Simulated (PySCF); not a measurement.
# CH2O− (SMILES [CH2][O-]): FCI/STO-3G

What is the energy change on altering one bond length of CH2O− at FCI/STO-3G? The job is set up through a Python script.

The results are computed with PySCF 2.14.0.

13 further runs of the same task are left out: 3 that didn't finish, 10 set aside as unsound or not needed.

## Step 1: Starting point

CH2O− has 4 atoms, charge -1, and is taken as a doublet. SMILES: `[CH2][O-]`. The shape is that of a GFN2-xTB optimisation.

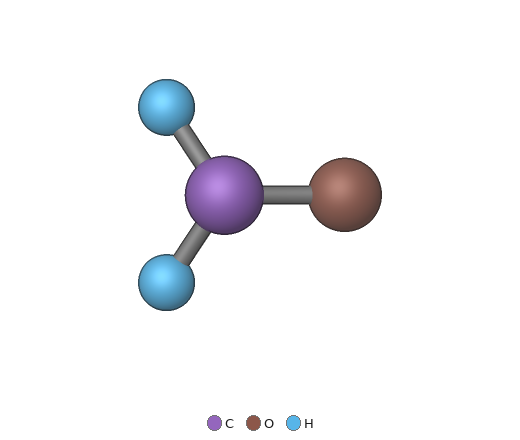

The structure, seen from a chosen angle (carbon purple, oxygen brown, hydrogen blue).

## Step 2: The energy at FCI/STO-3G

The input, start.xyz:

```xyz
4

C      0.036110    -0.032540    -0.180550
O      1.007360     0.694860     0.314680
H     -0.979250     0.436130    -0.296840
H     -0.064230    -1.098450     0.162710
```

The input, input.py:

```python
# [CH2][O-]
from pyscf import gto, mcscf

mol = gto.Mole()
mol.atom = 'start.xyz'
mol.verbose = 4
mol.basis = 'sto-3g'
mol.spin = 1
mol.charge = -1
mol.max_memory = 1860
mol.build()

mf = mol.ROHF()
mf.conv_tol = 1e-10
mf.kernel()
if not mf.converged:
    mf = mf.newton().run(mf.mo_coeff, mf.mo_occ)

cas = mcscf.CASCI(mf, mf.mo_coeff.shape[-1] - 2, (mol.nelec[0] - 2, mol.nelec[1] - 2))  # full CI above the frozen core
cas.fix_spin_(ss=0.75)
cas.kernel()
e_final = cas.e_tot
print(f'total energy: {e_final:.8f} hartree')
```

Launch:

```sh
$ OMP_NUM_THREADS=1 python input.py
```

Standard output:

```text
PySCF version 2.14.0

[INPUT] num. atoms = 4
[INPUT] num. electrons = 17
[INPUT] charge = -1
[INPUT] spin (= nelec alpha-beta = 2S) = 1
[INPUT] symmetry False subgroup None
[INPUT] Mole.unit = angstrom
[INPUT] Symbol           X                Y                Z      unit          X                Y                Z       unit  Magmom
[INPUT]  1 C      0.036110000000  -0.032540000000  -0.180550000000 AA    0.068238010358  -0.061491688093  -0.341190051790 Bohr   0.0
[INPUT]  2 O      1.007360000000   0.694860000000   0.314680000000 AA    1.903634508842   1.313095094915   0.594659016878 Bohr   0.0
[INPUT]  3 H     -0.979250000000   0.436130000000  -0.296840000000 AA   -1.850514307480   0.824166254707  -0.560946302816 Bohr   0.0
[INPUT]  4 H     -0.064230000000  -1.098450000000   0.162710000000 AA   -0.121377108981  -2.075769661528   0.307477337728 Bohr   0.0

[... 48 lines left out ...]
converged SCF energy = -112.12591720921
[... 1 line left out ...]
******** <class 'pyscf.mcscf.casci.CASCI'> ********
CAS (7e+6e, 10o), ncore = 2, nvir = 0
natorb = False
canonicalization = True
sorting_mo_energy = False
******** <class 'pyscf.fci.addons.SpinPenaltyFCISolver'> ********
max. cycles = 200
conv_tol = 1e-08
davidson only = True
linear dependence = 1e-12
level shift = 0.001
max iter space = 12
nroots = 1
pspace_size = 400
spin = None
Density matrix diagonal elements [1.99398303 1.98462944 1.97995485 1.97200783 1.96435968 1.98289443
 1.02822093 0.03171242 0.0311967  0.03104069]
CASCI converged
CASCI E = -112.222678446475  E(CI) = -38.5600587934169  S^2 = 0.7500000
total energy: -112.22267845 hartree
```

Run time: 1.5 s. Hardware: 1 thread of Arm Neoverse N1, shared host; peak memory 0.12 GiB.

## Step 3: The distorted shape at the same level

The input, calc.py:

```python
from pyscf import gto, scf, mcscf

molecule = gto.Mole()
molecule.atom = 'C -0.158119 -0.178004 -0.279585; O 1.007360 0.694860 0.314680; H -1.173479 0.290666 -0.395875; H -0.258459 -1.243914 0.063675'
molecule.spin = 1
molecule.verbose = 3
molecule.basis = 'sto-3g'
molecule.charge = -1
molecule.max_memory = 1860
molecule.build()

mf = scf.ROHF(molecule)
mf.conv_tol = 1e-10
mf.kernel()
if not mf.converged:
    mf = mf.newton().run(mf.mo_coeff, mf.mo_occ)

cas = mcscf.CASCI(mf, mf.mo_coeff.shape[-1] - 2, (molecule.nelec[0] - 2, molecule.nelec[1] - 2))  # full CI above the frozen core
cas.fix_spin_(ss=0.75)
cas.kernel()
e_tot = cas.e_tot
print('E = %.10f Eh' % e_tot)
```

Launch:

```sh
$ OMP_NUM_THREADS=1 python calc.py
```

Standard output:

```text
SCF not converged.
SCF energy = -112.057550792446
converged SCF energy = -112.080355353587
CASCI E = -112.192042076510  E(CI) = -36.6100061749564  S^2 = 0.7500000
E = -112.1920420765 Eh
```

Wall time 1.8 s (1 thread of Arm Neoverse N1, shared host); peak memory 0.12 GiB.

## Step 4: Outcome

Level: FCI/STO-3G, 2 core orbitals frozen.

| quantity | value |
| --- | --- |
| first shape: total energy | -112.22268 Eh |
| first shape: correlation energy (2 core orbitals frozen) | -96.8 mEh |
| distorted shape: total energy | -112.19204 Eh |
| distorted shape: correlation energy (2 core orbitals frozen) | -111.7 mEh |
| energy change with the C1–O2 bond stretched from 1.311 to 1.573 Å | 0.834 eV |

What this shows: With the C1–O2 bond stretched from 1.311 to 1.573 Å the energy rises by 0.83 eV (19.2 kcal/mol). The first shape isn't relaxed at this level, so the change isn't measured from a minimum. The minimal basis adds a large error of its own. The HOMO (first shape) lies at positive energy, 12.13 eV: the electron is unbound at this level or held by a compact basis; values depend on the basis. The HOMO (distorted shape) lies at positive energy, 9.33 eV: the electron is unbound at this level or held by a compact basis; values depend on the basis.
